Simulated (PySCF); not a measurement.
## Electronic structure of C$_{8}$H$_{12}$FN (SMILES C=C[C@H](C)C/C=C(\F)N=C) in real space

```
atom    x (Å)    y (Å)    z (Å)
   C  -1.9223   1.4594   1.4295
   C  -1.9605   0.3412   0.7305
   C  -1.3267   0.1535  -0.6142
   C  -2.3880  -0.2451  -1.6409
   C  -0.2329  -0.9321  -0.5420
   C   0.8863  -0.5124   0.3442
   C   2.1593  -0.3874  -0.0345
   F   2.5148  -0.6869  -1.3286
   N   3.1389   0.0174   0.8124
   C   4.3429   0.1619   0.4553
   H  -2.3978   1.5501   2.3913
   H  -1.4117   2.3366   1.0671
   H  -2.4789  -0.5272   1.1172
   H  -0.8617   1.0933  -0.9289
   H  -3.1572   0.5213  -1.7027
   H  -2.8597  -1.1839  -1.3581
   H  -1.9404  -0.3658  -2.6246
   H   0.1416  -1.1375  -1.5459
   H  -0.6793  -1.8491  -0.1453
   H   0.6533  -0.2593   1.3664
   H   5.0497   0.4871   1.2030
   H   4.7199  -0.0160  -0.5527
```

Geometry: GFN2-xTB.

All numbers below come from PySCF, PBE0/pcSseg-1, SCF density, gas phase, non-relativistic.

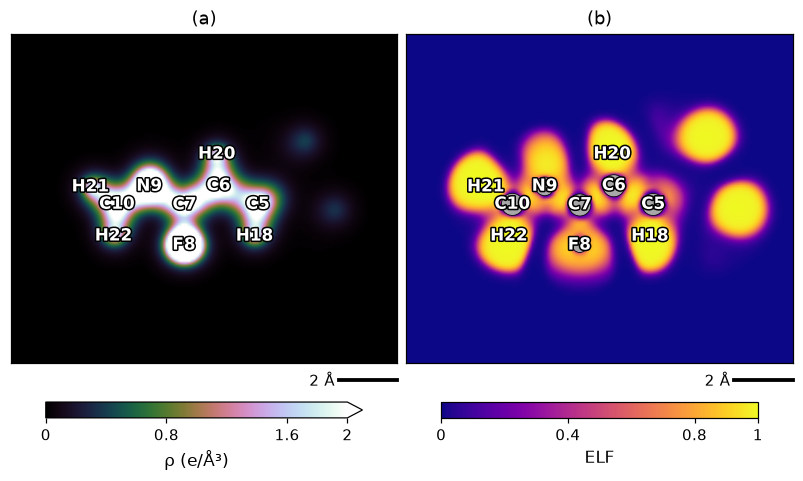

Figure 1. (a) electron density; (b) ELF on the plane of atoms H21, C10 and H22. Grey discs cover the atomic cores in the ELF map.

Interpret the plot.

Answer.
- Atoms in the plane: C, F, N and H.
- C–N (1.26 Å): the density is about 2.8 e/Å³ at the midpoint; the ELF peaks at about 0.90 between the atoms: a short, multiple covalent bond.
- C–C (1.33 Å): ρ at the midpoint is about 2.3 e/Å³; the ELF peaks at about 0.95 between the atoms (a short, multiple covalent bond).
- C–F (1.38 Å): the density is about 2.1 e/Å³ at the midpoint, with its minimum of 1.6 e/Å³ about 0.5 Å from C; the ELF peaks at about 0.80 between the atoms (a polar covalent bond).
- C–H (1.09 Å): ρ is about 2 e/Å³ halfway; the ELF climbs to about 1 towards the hydrogen, as it does in any bond to H (an ordinary covalent bond to hydrogen).
- C–N (1.36 Å): ρ at the midpoint is about 2.4 e/Å³; the ELF peaks at about 0.95 between the atoms; localised, covalent bonding.
- The ELF also peaks beside F8 and N9, away from the bonds: lone-pair regions.

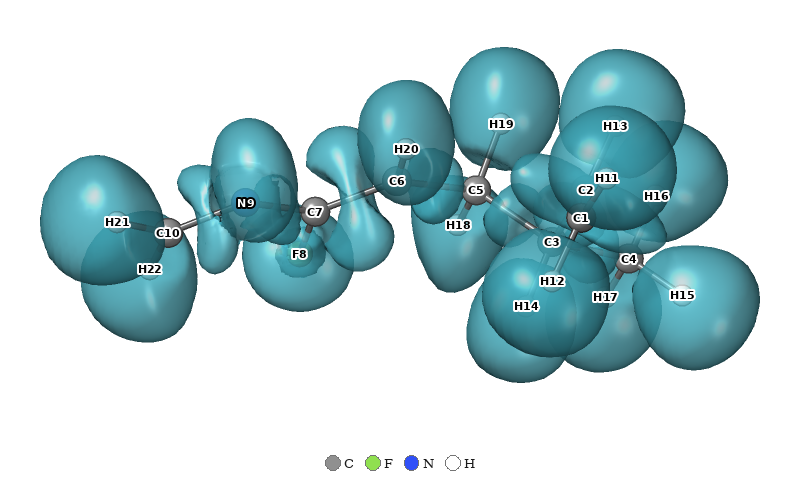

Figure 2. Isosurface of the electron localisation function at 0.75 (cyan), seen from one side. Core shells and regions of very low density are left out.

Describe the localisation domains.

Answer. At this value the surface marks out six regions between bonded C–C atoms (shared pairs), twelve regions around hydrogen nuclei, one region on F in which the atom's valence shell and bonds are merged and one region on N in which the atom's valence shell and bonds are merged.


 C–C (1.32 Å): the ELF peaks at about 0.90 between the atoms: a multiple bond.

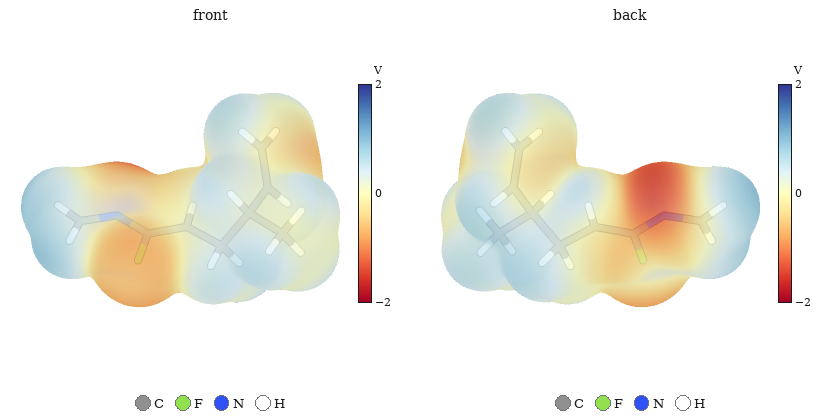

Figure 3. The electrostatic potential painted on the density surface at 0.002 e/bohr³, seen from the front and from behind; the colour scale runs from red (negative) to blue (positive).

Which sites attract a positive test charge, and which a negative one?

Answer. A positive charge is drawn to the negative regions and a negative charge to the positive ones. The most negative region (about −1.5 V) lies over N9, the most positive (about +0.9 V) over H21 and H22. N9 is a likely acceptor of a hydrogen bond.

How polar is the molecule by this calculation?

Answer. Its dipole moment is 0.32 D.

Timing: the PBE0/pcSseg-1 NMR shielding run behind this (22 atoms in its input) took 3 min of wall time on one thread of AMD EPYC, with a peak memory of 1 GiB. The host was shared with other jobs, which can slow a run.
